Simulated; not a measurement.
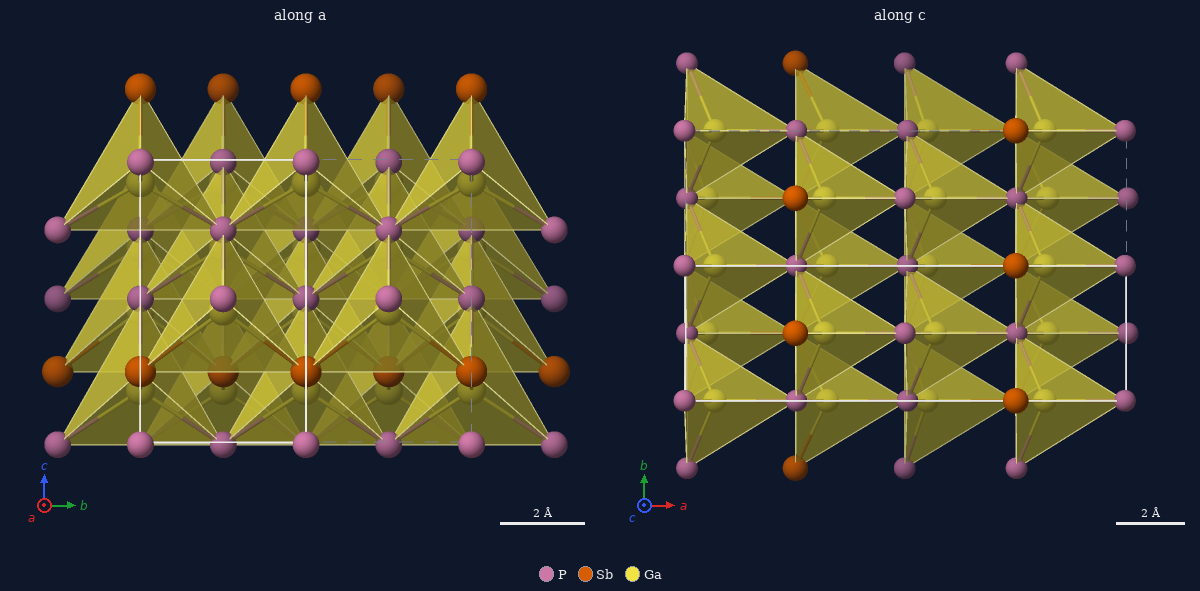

Shown here is a polyhedral view of the crystal, taken along the a axis and along the c axis. Shown are 1×2×1 repeats of the conventional unit cell, one of them outlined in solid lines. A few atoms beyond the faces are included.

Ga₄SbP₃, space group Cm (No. 8), a = 13.17 Å, b = 3.97 Å, c = 6.89 Å, α = 90.00°, β = 100.02°, γ = 90.00°.

The calculation used difference of finished runs, DFT, r2SCAN, plane waves, PAW, with a kinetic-energy cutoff of 500 eV.

How large a gap does the method give, if there is one?

Answer. A semiconductor at this level, with a gap of 0.69 eV.

The structure was taken from a structure type filled with these elements by a generator (whether the compound takes this form wasn't checked). Earlier steps of the study, as a rule a relaxation of our own, may have changed the cell and positions, so they can lie some per cent off the listed ones. A calculation with the program used it as input.
